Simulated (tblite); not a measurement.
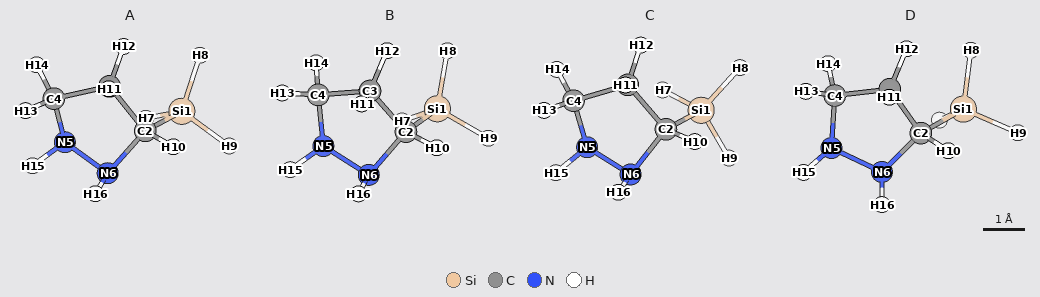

4 geometries from one relaxation of C$_{3}$H$_{10}$N$_{2}$Si, in shuffled order. A ball-and-stick model, seen from a free direction.

Theory: GFN2-xTB geometry optimisation, gas phase (tblite 0.8.0). 

### Put them in the order of the run, from the start to the converged end.

D, B, A, C. They are steps 0, 33, 92, 125, at +0.552 eV, +0.076 eV, +0.019 eV relative to the last. H9 moves most after the best rigid fit: 1.15 Å. Largest moves by element: H 1.15 Å, N 0.46 Å, C 0.24 Å, Si 0.08 Å. Some distances before and after: Si1–C2 1.858 → 1.912 Å, C2–C3 1.500 → 1.546 Å, C3–C4 1.496 → 1.537 Å, N5–N6 1.391 → 1.421 Å. Among the angles between lasting bonds that change: C2–N6–N5 109.4° → 100.7°, C3–C4–N5 108.1° → 103.3°, H8–Si1–H9 105.7° → 110.6°. Among other motions, torsion angles change about Si1–C2 by about 50°, N5–N6 by about 40°, C4–N5 by about 40°. Over 125 geometry steps the energy falls by 0.552 eV.

The GFN2-xTB geometry optimisation behind this (16 atoms in its input) needed 0.71 s (wall time) on one thread of Arm Neoverse V1, with a peak memory of 0.18 GiB. The host was shared with other jobs, which can slow a run.
